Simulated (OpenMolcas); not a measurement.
# How methods differ on MoCl4O (SMILES O=[Mo](Cl)(Cl)(Cl)Cl)

MoCl4O has 6 atoms, charge 0, and is taken as a singlet. SMILES: `O=[Mo](Cl)(Cl)(Cl)Cl`. The shape is that of a PBE0-D4/def2-TZVP optimisation.

Quantity: the HOMO–LUMO gap, in eV. The values are calculated.

```csv
level,kind,program,value (eV),CPU time
HF/def2-SVP (core potential),Hartree–Fock,OpenMolcas,10.01,43 s
SVWN5/def2-SVP (core potential),LDA,OpenMolcas,2.33,82 s
PBE/def2-SVP (core potential),GGA,OpenMolcas,2.32,97 s
revPBE/def2-SVP (core potential),GGA,OpenMolcas,2.33,99 s
TPSS/def2-SVP (core potential),meta-GGA,OpenMolcas,2.41,2.1 min
r2SCAN/def2-SVP (core potential),meta-GGA,OpenMolcas,2.53,1.7 min
M06-2X/def2-SVP (core potential),hybrid meta-GGA,OpenMolcas,6.01,89 s
B2PLYP/def2-SVP (core potential),double hybrid,OpenMolcas,6.16,64 s
```

The values span 2.32 to 10.01 eV. Orbital gaps aren't excitation energies, and those of double hybrids come from the SCF part alone; they tend to grow with the share of exact exchange. CPU times are rough (shared hosts).

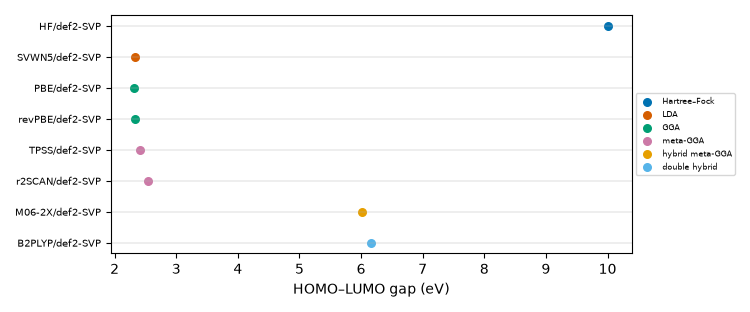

The values of the table, level by level.

Hardware used for the timed runs behind this: one thread of AMD EPYC 7R43 (Zen 3). The machines were shared with other jobs.
